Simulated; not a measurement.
## Stack of 1T-PdSSe under 1T-PtSSe, shifted by a third of the diagonal in a perpendicular field

What dipole does a perpendicular field induce in the stack of 1T-PdSSe under 1T-PtSSe, shifted by a third of the diagonal, and does the gap follow? A positive field points along +c.

Calculated with an electronic-structure code; plane-wave DFT, PBE-D3(BJ), built-in PAW, in the first sound run; inputs show where later runs differ.

## (1) Set-up

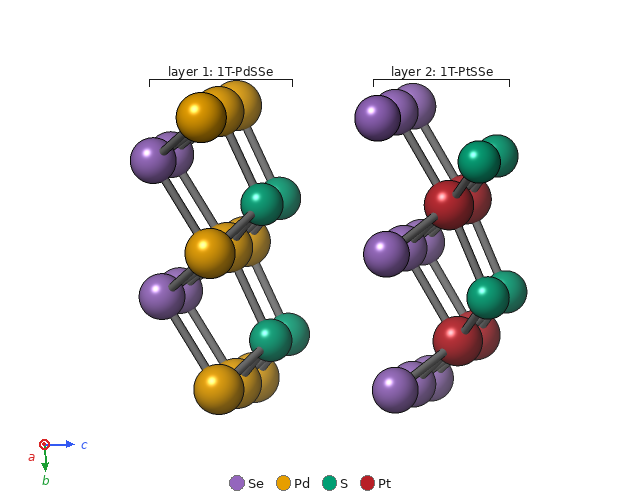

The cell as given, from the side, with the c axis across the page (selenium purple, palladium orange, sulfur teal, platinum red). 2×2×1 cells are drawn. Bonds to atoms that aren't drawn are left out. Some periodic images of atoms are drawn too.

The cell holds 6 atoms: 2 Se, 1 Pd, 2 S and 1 Pt. Its edges and angles: a = 3.650 Å, b = 3.650 Å, c = 45.957 Å, α = 90.0°, β = 90.0°, γ = 120.0°. Regions: layer 1: 1T-PdSSe, 3 atoms (1 Se, 1 Pd and 1 S); layer 2: 1T-PtSSe, 3 atoms (1 Se, 1 Pt and 1 S). Vacuum lies along c.

## (2) Relaxing the slab

The starting cell is a guess, so the in-plane lattice and the atoms are relaxed first, with the slab cut off from its images along the normal.

input.yaml reads:

```yaml
crystal:
  lattice:
    - [3.65, 0.0, 0.0]
    - [-1.825, 3.1609927238, 0.0]
    - [0.0, 0.0, 45.9572848149]
  atoms:
    - { symbol: Se, position: [0.6666666667, 0.3333333333, 0.4188672172] }
    - { symbol: Pd, position: [0.0, 0.0, 0.4471485592] }
    - { symbol: S, position: [0.3333333333, 0.6666666667, 0.4685846271] }
    - { symbol: Se, position: [0.0, 0.0, 0.5349506018] }
    - { symbol: Pt, position: [0.3333333333, 0.6666666667, 0.5616706411] }
    - { symbol: S, position: [0.6666666667, 0.3333333333, 0.5811327828] }
  periodic: [true, true, false]
kpoints:
  mp_grid: { grid: [12, 12, 1] }
hamiltonian:
  xc: pbe
  dispersion: d3bj
scf:
  occupations: { method: fermi_dirac, width: 0.05 }
  convergence: { dr2_threshold: 1.0e-09 }
relax:
  f_tol: 0.004
  max_steps: 90
  cell: {}
output:
  write_potential: true
  write_density: true
  volumetric_format: npy
```

Command:

```
$ dft run input.yaml --threads 4 --pin off --max-ram 6144MiB --backend cpu --events-out ev --progress --plain --runs-dir out
```

Numbers of over 12 decimals in the logs are rounded to 6 here.

The program printed:

```text
Warning: relax.cell: scf.convergence.dr2_threshold = 1e-9 eV is looser than the 1.96878302187e-10 eV advised for a relaxation that steers and ends on the stress (1e-10 eV for each atom of the cell: 6, times the square of relax.cell.stress_2d_tol = 0.05 N/m over 17.5 Å (the atoms' height at the walk's start and 5 Å past either face), 2.864e-2 GPa, over a crystal's default 0.05). What an SCF threshold leaves in a stress goes as its square root, and in the free energy as the threshold itself, and one threshold admits the most on a small cell: [figures from the program's tests cut] Set scf.convergence.dr2_threshold to 1.96878302187e-10 eV or tighter. [rest of the remark cut]
Engine: dft, aarch64-unknown-linux-gnu
Pseudopotentials: kind: paw
Pseudopotential: Se, paw, valence charge 16, recommended cutoff 420 eV (normal), Se.paw
Pseudopotential: Pd, paw, valence charge 18, recommended cutoff 420 eV (normal), Pd.paw
Pseudopotential: S, paw, valence charge 6, recommended cutoff 420 eV (normal), S.paw
Pseudopotential: Pt, paw, valence charge 18, recommended cutoff 420 eV (normal), Pt.paw
Functional definition: PBE
  parameter kappa = 0.804
  parameter beta = 0.066725
  exchange = pbe_x(kappa = kappa, mu = beta*pi^2/3)
  correlation = pbe_c(beta = beta)
Crystal: 6 atoms, lattice volume = 530.238 Å³
Basis set: ecut = 420 eV, 10221 PW (Γ), exchange–correlation on 50×50×640 points (8 copies of the dense FFT grid, shifted against one another)
Bands: 48, of which v1, the nominal top of the filled ones, is band 40 counted from 1 (39 counted from 0)
Symmetry: 6 space group operations
Space group: P3m1 (ITA 156), of the structure as read, at distance tolerance 8.1e-5 Å
k-points: 19 of 144 (time reversal used)
Non-local potential: Se, projectors of the file, l = 0: 2, l = 1: 2, l = 2: 3, l = 3: 1
Non-local potential: Pd, projectors of the file, l = 0: 2, l = 1: 2, l = 2: 2, l = 3: 1
Non-local potential: S, projectors of the file, l = 0: 2, l = 1: 2, l = 2: 2
Non-local potential: Pt, projectors of the file, l = 0: 3, l = 1: 2, l = 2: 2, l = 3: 1
PAW form: soft (Blöchl's): semilocal exchange-correlation on the pseudo side does not see the compensation charge
PAW one-centre angular grid: Se, 590 points (default); XC on 64 Gauss nodes
PAW one-centre angular grid: Pd, 590 points (default); XC on 64 Gauss nodes
PAW one-centre angular grid: S, 110 points (default); XC on 64 Gauss nodes
PAW one-centre angular grid: Pt, 590 points (default); XC on 64 Gauss nodes
Initial density: superposition of atomic densities (neutral atoms: chi_scale 0, normalization atom), corrected by the library's trained network
Initial wavefunctions: pseudopotential atomic-orbital guess
Functional: x = pbe(κ = 0.804, μ = 0.219515), c = pbe(β = 0.066725)
SCF iter   1: F=—  HF=-32240.972931 eV  |F-HF|=—  |Δ(HF+E_count)|=         —  Δρ=2.19e-3  dr2=1.48e-1  ethr=1.77e-3  ⟨swp⟩=19.6  Hψ=6726  notcnv=0  defer=1
preconditioner: auto → Resta (q_TF=auto, 1.991 Å⁻¹)  ε∞=2.3  [insulator: Δε(μ)=0.549 eV  Ē_g=9.471 eV  σ=0.050 eV  W_gap=0.99  n_scr=34 (ndim 8)  ℏωp=10.7 eV  f_vac=0.761  D(μ)=0.03/eV (n_scr^D=0)  ε∞_Penn≈2.3  vacuum switching on, ρ_ref=6.5e-3 e/Å³]
SCF iter   2: F=—  HF=-32241.026941 eV  |F-HF|=—  |Δ(HF+E_count)|=   5.40e-2  Δρ=4.58e-3  dr2=2.76e0  ethr=1.85e-4  ⟨swp⟩=5.1  Hψ=2089  notcnv=0  defer=31  recentre
preconditioner: auto → LDOS  [metal: Δε(μ)=0.054 eV  Ē_g=9.415 eV  σ=0.050 eV  W_gap=0.26  n_scr=34 (ndim 8)  ℏωp=10.7 eV  f_vac=0.761  D(μ)=2.58/eV (n_scr^D=12)  β→1.0]
SCF iter   3: F=—  HF=-32240.971241 eV  |F-HF|=—  |Δ(HF+E_count)|=   5.57e-2  Δρ=1.71e-3  dr2=1.01e-1  ethr=1.85e-4  ⟨swp⟩=4.7  Hψ=1955  notcnv=0  defer=33
SCF iter   4: F=—  HF=-32240.964564 eV  |F-HF|=—  |Δ(HF+E_count)|=   6.68e-3  Δρ=1.28e-3  dr2=3.93e-2  ethr=1.26e-4  ⟨swp⟩=2.6  Hψ=1200  notcnv=0  defer=31
SCF iter   5: F=—  HF=-32240.961482 eV  |F-HF|=—  |Δ(HF+E_count)|=   3.08e-3  Δρ=4.14e-4  dr2=1.49e-3  ethr=4.91e-5  ⟨swp⟩=4.3  Hψ=1623  notcnv=0  defer=33
SCF iter   6: F=—  HF=-32240.961291 eV  |F-HF|=—  |Δ(HF+E_count)|=   1.91e-4  Δρ=1.75e-4  dr2=1.34e-3  ethr=1.87e-6  ⟨swp⟩=3.3  Hψ=1859  notcnv=0  defer=29
SCF iter   7: F=—  HF=-32240.961251 eV  |F-HF|=—  |Δ(HF+E_count)|=   4.02e-5  Δρ=7.01e-5  dr2=3.73e-4  ethr=1.68e-6  ⟨swp⟩=1.8  Hψ=1010  notcnv=0  defer=29
SCF iter   8: F=—  HF=-32240.961218 eV  |F-HF|=—  |Δ(HF+E_count)|=   3.25e-5  Δρ=3.72e-5  dr2=1.71e-5  ethr=4.66e-7  ⟨swp⟩=2.7  Hψ=1276  notcnv=0  defer=29
SCF iter   9: F=—  HF=-32240.961325 eV  |F-HF|=—  |Δ(HF+E_count)|=   1.07e-4  Δρ=1.43e-5  dr2=6.87e-6  ethr=2.13e-8  ⟨swp⟩=3.3  Hψ=1752  notcnv=0  defer=29
SCF iter  10: F=—  HF=-32240.961435 eV  |F-HF|=—  |Δ(HF+E_count)|=   1.10e-4  Δρ=6.17e-6  dr2=9.08e-7  ethr=8.59e-9  ⟨swp⟩=2.9  Hψ=1315  notcnv=0  defer=32
SCF iter  11: F=—  HF=-32240.961435 eV  |F-HF|=—  |Δ(HF+E_count)|=   1.68e-8  Δρ=1.51e-6  dr2=1.25e-8  ethr=1.14e-9  ⟨swp⟩=3.2  Hψ=1652  notcnv=0  defer=31
SCF iter  12: F=—  HF=-32240.961435 eV  |F-HF|=—  |Δ(HF+E_count)|=   1.44e-8  Δρ=3.63e-7  dr2=1.96e-9  ethr=1.56e-11  ⟨swp⟩=3.4  Hψ=2080  notcnv=0  defer=31
SCF iter  13: F=-32240.961435 eV  HF=-32240.961435 eV  |F-HF|=1.04e-9  |Δ(HF+E_count)|=   5.95e-9  Δρ=1.83e-7  dr2=3.07e-10  ethr=1.25e-12  ⟨swp⟩=11.7  Hψ=6883  notcnv=0
SCF 1 converged in 13 iterations: F = -32240.961435 eV  dr2 = 3.07e-10
  greatest PAW one-centre occupation: 1.000 electrons in one spin orbital (limit 2), on the Pt atom at site 4 (counted from 0), in its partial waves of l = 0
relax step   1: F+E_penalty+E_count = -32240.96143479 eV  Δ(F+E_penalty+E_count) = +0.000e0 eV  max|allowed force component| = 3.592e0 eV/Å  Δτ_max = 0.0000 Å  P = +11.621 N/m  Ω = 530.238 Å³  fix = [c, alpha, beta]  reactions: c +0.000 N/m  (13 SCF iters, accepted)
Crystal: 6 atoms, lattice volume = 532.720 Å³
Basis set: ecut = 420 eV, 10317 PW (Γ), exchange–correlation on 50×50×640 points (8 copies of the dense FFT grid, shifted against one another)
Initial density: handed on by an earlier stage of this run
Initial wavefunctions: those handed on with the density
iter 1 solved again at ethr=1.36e-4 eV; its pass at ethr=3.10e-3 eV (dr2=1.09e-1 eV) is discarded
SCF iter   1: F=—  HF=-32241.805052 eV  |F-HF|=—  |Δ(HF+E_count)|=         —  Δρ=6.70e-3  dr2=1.11e-1  ethr=1.36e-4  ⟨swp⟩=3.6  Hψ=5987  notcnv=0
preconditioner: auto → LDOS  [insulator: Δε(μ)=0.386 eV  Ē_g=9.017 eV  σ=0.050 eV  W_gap=0.96  n_scr=46 (ndim 8)  ℏωp=10.7 eV  f_vac=0.755  D(μ)=0.13/eV (n_scr^D=2)  ε∞_Penn≈2.4  β→1.0]
[...]
SCF iter  10: F=—  HF=-32241.834252 eV  |F-HF|=—  |Δ(HF+E_count)|=   1.11e-4  Δρ=3.44e-6  dr2=1.29e-7  ethr=2.05e-9  ⟨swp⟩=3.1  Hψ=1432  notcnv=0  defer=36
SCF iter  11: F=—  HF=-32241.834252 eV  |F-HF|=—  |Δ(HF+E_count)|=   1.14e-7  Δρ=1.03e-6  dr2=6.71e-9  ethr=1.61e-10  ⟨swp⟩=3.2  Hψ=1857  notcnv=0  defer=36
SCF iter  12: F=—  HF=-32241.834252 eV  |F-HF|=—  |Δ(HF+E_count)|=   8.62e-9  Δρ=2.68e-7  dr2=1.90e-9  ethr=8.39e-12  ⟨swp⟩=3.4  Hψ=1956  notcnv=0  defer=36
SCF iter  13: F=-32241.834252 eV  HF=-32241.834252 eV  |F-HF|=4.91e-10  |Δ(HF+E_count)|=   4.14e-9  Δρ=9.67e-8  dr2=9.75e-11  ethr=1.25e-12  ⟨swp⟩=11.0  Hψ=6387  notcnv=0
SCF 3 converged in 13 iterations: F = -32241.834252 eV  dr2 = 9.75e-11
relax step   3: F+E_penalty+E_count = -32241.83425242 eV  Δ(F+E_penalty+E_count) = -5.053e-2 eV  max|allowed force component| = 4.773e-2 eV/Å  Δτ_max = 0.1921 Å  P = -0.860 N/m  Ω = 522.629 Å³  energy of the carried Pulay correction = +3.656e-4 eV  fix = [c, alpha, beta]  reactions: c -0.000 N/m  (13 SCF iters, accepted)
[...]
relax step   4: F+E_penalty+E_count = -32241.83232053 eV  Δ(F+E_penalty+E_count) = +1.932e-3 eV  max|allowed force component| = 1.524e-1 eV/Å  Δτ_max = 0.1154 Å  P = +0.033 N/m  Ω = 517.330 Å³  energy of the carried Pulay correction = +6.233e-4 eV  fix = [c, alpha, beta]  (12 SCF iters, rejected (line search))
[...]
relax step   5: F+E_penalty+E_count = -32241.83877160 eV  Δ(F+E_penalty+E_count) = -4.519e-3 eV  max|allowed force component| = 1.348e-2 eV/Å  Δτ_max = 0.0432 Å  P = -0.142 N/m  Ω = 519.526 Å³  energy of the carried Pulay correction = +5.162e-4 eV  fix = [c, alpha, beta]  reactions: c -0.000 N/m  (12 SCF iters, accepted)
[...]
relax step   6: F+E_penalty+E_count = -32241.83887172 eV  Δ(F+E_penalty+E_count) = -1.001e-4 eV  max|allowed force component| = 3.648e-3 eV/Å  Δτ_max = 0.0030 Å  P = -0.035 N/m  Ω = 519.179 Å³  energy of the carried Pulay correction = +5.331e-4 eV  fix = [c, alpha, beta]  reactions: c -0.000 N/m  (9 SCF iters, accepted)
Initial wavefunctions: pseudopotential atomic-orbital guess (no wavefunctions were taken with the density)
iter 1 solved again at ethr=1.32e-6 eV; its pass at ethr=3.10e-3 eV (dr2=1.06e-3 eV) is discarded
SCF iter   1: F=—  HF=-32241.838350 eV  |F-HF|=—  |Δ(HF+E_count)|=         —  Δρ=1.65e-5  dr2=2.65e-7  ethr=1.32e-6  ⟨swp⟩=4.7  Hψ=9556  notcnv=0
eigensolver tolerance schedule: the retry pair's looser diagonalisation over-reported the residual by 3985.21 of it (diagonalisation noise at an unbounded share of the residual, at the tolerance the schedule requests for it); recorded, not acted on — ethr = c·dr2/N_el stays at c = 1.0e-1
preconditioner: auto → LDOS  [insulator: Δε(μ)=0.414 eV  Ē_g=8.977 eV  σ=0.050 eV  W_gap=0.97  n_scr=28 (ndim 8)  ℏωp=10.8 eV  f_vac=0.750  D(μ)=0.09/eV (n_scr^D=2)  ε∞_Penn≈2.5  β→1.0]
SCF iter   2: F=—  HF=-32241.838421 eV  |F-HF|=—  |Δ(HF+E_count)|=   7.08e-5  Δρ=5.23e-6  dr2=2.14e-7  ethr=3.31e-10  ⟨swp⟩=5.4  Hψ=3248  notcnv=0
SCF iter   3: F=—  HF=-32241.838421 eV  |F-HF|=—  |Δ(HF+E_count)|=   1.88e-8  Δρ=2.30e-6  dr2=1.20e-7  ethr=2.68e-10  ⟨swp⟩=2.9  Hψ=1926  notcnv=0
SCF iter   4: F=—  HF=-32241.838421 eV  |F-HF|=—  |Δ(HF+E_count)|=   6.93e-9  Δρ=8.84e-7  dr2=1.33e-8  ethr=1.50e-10  ⟨swp⟩=2.0  Hψ=1198  notcnv=0
SCF iter   5: F=—  HF=-32241.838421 eV  |F-HF|=—  |Δ(HF+E_count)|=  5.82e-10  Δρ=3.13e-7  dr2=1.50e-9  ethr=1.66e-11  ⟨swp⟩=2.9  Hψ=1741  notcnv=0
SCF iter   6: F=-32241.838421 eV  HF=-32241.838421 eV  |F-HF|=9.09e-11  |Δ(HF+E_count)|=  3.67e-10  Δρ=1.33e-7  dr2=3.89e-10  ethr=1.25e-12  ⟨swp⟩=17.6  Hψ=7337  notcnv=0
SCF 7 converged in 6 iterations: F = -32241.838421 eV  dr2 = 3.89e-10
relax step   7: F+E_penalty+E_count = -32241.83842073 eV  Δ(F+E_penalty+E_count) = +4.510e-4 eV  max|allowed force component| = 3.637e-3 eV/Å  Δτ_max = 0.0000 Å  P = -0.039 N/m  Ω = 519.179 Å³  fix = [c, alpha, beta]  reactions: c -0.000 N/m  stress off target by 3.86e-2 N/m on what of the cell is left free  SCF on the basis re-selected at this cell (its energy is not comparable with the rows above)  (6 SCF iters)
basis re-selected at this cell: Δ(F+E_penalty+E_count) = +4.510e-4 eV, ΔP = -0.003 N/m vs the last step (what re-selecting the basis moved, of the pressure what is left beyond the Pulay correction that the steps carried, after the strain that the cell walked since its last selection, with what the two solves' SCF thresholds leave and, on support functions, any second-order correction that the steps lacked; it is no m [...]
WARN: The output density's exchange-correlation potential varies sharply where the density is thin. Do not read a vacuum level from v_tot or v_xc, or from such a field of the output density. On a cell that repeats whose density bears no net charge and no dipole along the vacuum's axis use v_es (v_loc + v_h of the components); under efield.dipole_correction with no amplitude use v_es + v_field, which holds any externa [...]
SCF converged after 6 iterations
Free energy (F): -32241.838421 eV
Harris-Foulkes:  -32241.838421 eV  (|F-HF|=9.09e-11)
Internal energy: -32241.837160 eV  (E = F + TS)
E sigma→0 (E₀):  -32241.837791 eV
Entropy (-TS):   -0.001260 eV (-0.210 meV/atom)
Fermi energy:    -5.292279 eV
--- Per-component energies (eV) ---
  E_band       = -2619.354097
  E_kinetic    = 1597.508101
  E_local      = -428873.427427  (includes V_loc(G=0)·N_el)
  E_nonlocal   = -718.824048
  E_hartree    = 213224.610083
  E_xc         = -832.236160
  E_vxc        = -884.600816  (∫ρ·V_xc dr)
  E_paw        = -18226.508977  (= ΣΔE_a)
  E_vpaw       = -189.234905  (= ΣTr[D̂ρ^β])
  E_aug_tail   = -0.000741  (compensation charges beyond the density's cutoff)
  E_ewald      = 201589.090024
  E_disp       = -2.048015  (pairwise vdW)
  E_smearing   = -0.001260  (= −TS)
  E_closure    = -0.000000  (closes the sum)
  Σ components = -32241.838421   (vs F -32241.838421, Δ=0.00e0)
--- Forces (eV/Å), atoms counted from 1 ---
  atom   1  Se    -0.00000000     0.00000000     0.00061434
  atom   2  Pd    -0.00000000    -0.00000000     0.00363749
  atom   3  S     -0.00000000    -0.00000000     0.00102183
  atom   4  Se     0.00000000     0.00000000    -0.00021495
  atom   5  Pt     0.00000000    -0.00000000    -0.00267354
  atom   6  S      0.00000000    -0.00000000    -0.00238389
  max |Σ_I F_I| component: 1.28e-6 eV/Å
--- 2D stress c σ (N/m, compression-positive) ---
       -0.038627       0.000000      -0.000000
        0.000000      -0.038627      -0.000000
       -0.000000      -0.000000      -0.000000
  P = ½ c Tr σ = -0.0386 N/m
--- Band table (eV; the first three rows and the last of 19) ---
  k-point 0: bands = [... 36 lower, -6.0750, -5.9204, -5.9204, -5.7871, -3.6582, -3.6582, -2.7568, -2.7568, ... 4 higher]
  k-point 1: bands = [... 36 lower, -6.0919, -5.9038, -5.9031, -5.5594, -4.0611, -3.7487, -3.2093, -2.8714, ... 4 higher]
  k-point 2: bands = [... 36 lower, -6.2113, -5.9378, -5.8827, -5.5888, -4.7375, -3.9171, -3.9089, -3.0828, ... 4 higher]
  k-point 18: bands = [... 36 lower, -7.4233, -7.1607, -6.7808, -6.5906, -4.9739, -4.7304, -3.9729, -3.6695, ... 4 higher]
  the weakly bound empty levels are not read free of the cell's end (no_gap_told)
--- Relaxed structure (6 steps of the walk, 5 accepted, 1 SCFs on fresh bases) ---
  F+E_penalty+E_count = -32241.83842073 eV   max|allowed force component| = 3.637e-3 eV/Å   (the final SCF, on the basis selected at the relaxed cell)
  cell:  # Å, volume = 519.1789 Å³
    - [3.611736, 0, 0]
    - [-1.805868, 3.127855, 0]
    - [0, 0, 45.9572848149]
  atoms:
    - { symbol: Se, position: [0.666667, 0.333333, 0.414401] }
    - { symbol: Pd, position: [0, 0, 0.444040] }
    - { symbol: S, position: [0.333333, 0.666667, 0.470500] }
    - { symbol: Se, position: [0, 0, 0.532575] }
    - { symbol: Pt, position: [0.333333, 0.666667, 0.562075] }
    - { symbol: S, position: [0.666667, 0.333333, 0.588764] }
```

Wall time 1.9 min (4 threads of Arm Neoverse V1, shared host); peak memory 1 GiB.

The steps of the relaxation:

| step | energy less that of the first step (eV) | largest force component (eV/Å) | volume (Å³) |
| --- | --- | --- | --- |
| 1 | 0.0000 | 3.5919 | 530.24 |
| 2 | -0.8223 | 0.6007 | 532.72 |
| 3 | -0.8728 | 0.0477 | 522.63 |
| 4 | -0.8709 | 0.1524 | 517.33 |
| 5 | -0.8773 | 0.0135 | 519.53 |
| 6 | -0.8774 | 0.0036 | 519.18 |
| 7* | -0.8770 | 0.0036 | 519.18 |

Relaxation steps marked * repeat the geometry before them on a plane-wave basis chosen anew for their cell, so energy and pressure can jump there. Relaxation step 4 was tried and not accepted.

Forces are held to the 6 operations that the run works with; a distortion that breaks them can't arise in this run.

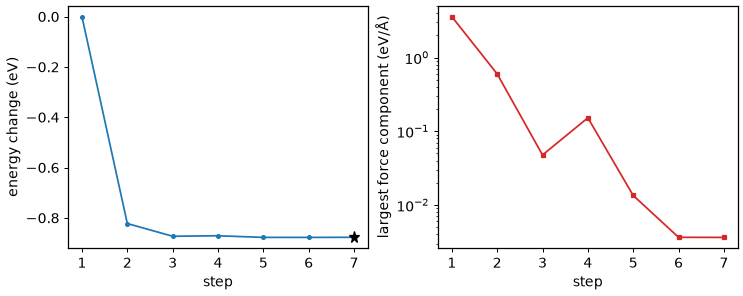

Energy and largest force along the relaxation. Stars mark steps on a basis chosen anew.

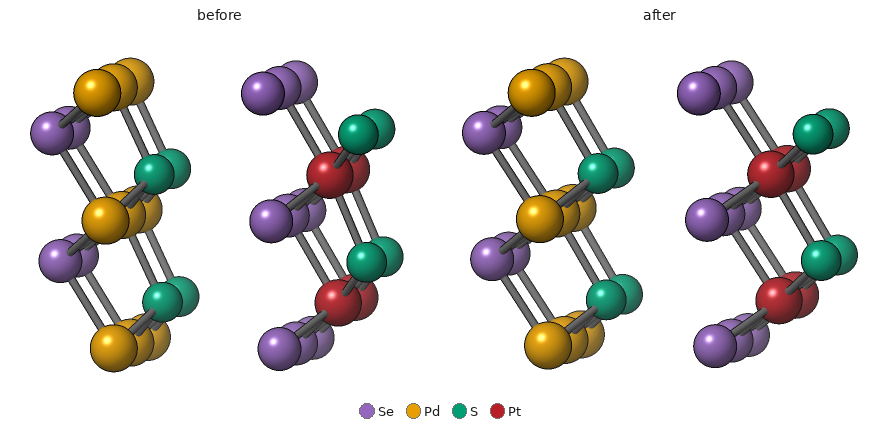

The structure before and after the relaxation, drawn at the same scale. Bonds to atoms that aren't drawn are left out.

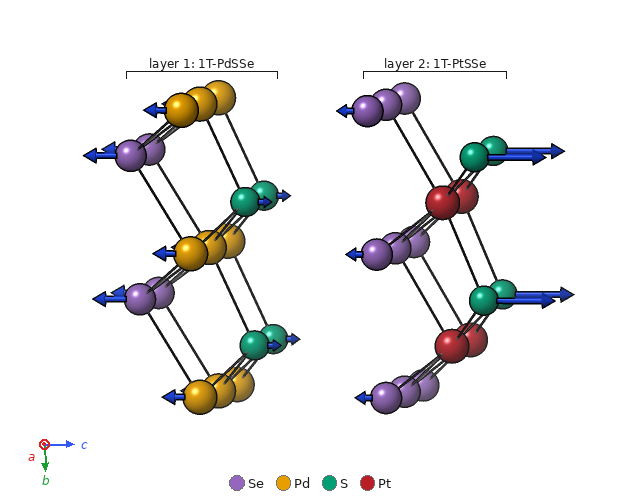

Displacements in the relaxation, exaggerated, measured against the changing cell; the longest in the cell stands for 0.35 Å. Bonds to atoms that aren't drawn are left out. 2×2×1 cells are drawn. Some periodic images of atoms are drawn too.

| cell as run | before | after | change |
| --- | --- | --- | --- |
| a (Å) | 3.650 | 3.612 | -1.0 % |
| b (Å) | 3.650 | 3.612 | -1.0 % |

The atoms that moved most (Å, along periodic axes as changes of fractional coordinates times the final cell, across vacuum about the mean position):

| atom | dx | dy | dz | length |
| --- | --- | --- | --- | --- |
| S6 | 0.000 | 0.000 | 0.351 | 0.351 |
| Se1 | 0.000 | 0.000 | -0.205 | 0.205 |
| Pd2 | 0.000 | 0.000 | -0.143 | 0.143 |
| Se4 | 0.000 | 0.000 | -0.109 | 0.109 |
| S3 | 0.000 | 0.000 | 0.088 | 0.088 |
| Pt5 | 0.000 | 0.000 | 0.019 | 0.019 |

Final coordinates:

```cif
data_structure
_symmetry_space_group_name_H-M 'P 1'
_symmetry_Int_Tables_number 1
_cell_length_a 3.6117
_cell_length_b 3.6117
_cell_length_c 45.9573
_cell_angle_alpha 90.000
_cell_angle_beta 90.000
_cell_angle_gamma 120.000
_cell_volume 519.18
loop_
_atom_site_label
_atom_site_type_symbol
_atom_site_fract_x
_atom_site_fract_y
_atom_site_fract_z
_atom_site_occupancy
Se1 Se 0.66667 0.33333 0.41440 1
Pd2 Pd 0.00000 0.00000 0.44404 1
S3 S 0.33333 0.66667 0.47050 1
Se4 Se 0.00000 0.00000 0.53257 1
Pt5 Pt 0.33333 0.66667 0.56207 1
S6 S 0.66667 0.33333 0.58876 1
```

This step gave:

| Property | Result |
| --- | --- |
| energy at zero smearing | -32241.8378 eV |

The lattice constant a goes from 3.650 to 3.612 Å.

[end of part 1 of 4]

[Logs are printed without paths, hosts, clocks, repeated set-up lines and the standing remarks that a program may print on its own settings, such as how far it seeks lower states.]

[Hosts, paths, dates, database ids (printed as entryN), source tags and the programs' standing remarks are cut or masked in the printed files.]

[Maps of the electrostatic potential energy from the program leave out the sawtooth potential of an applied field or a dipole correction, so their vacuum need not be flat; planar profiles and work functions include it.]
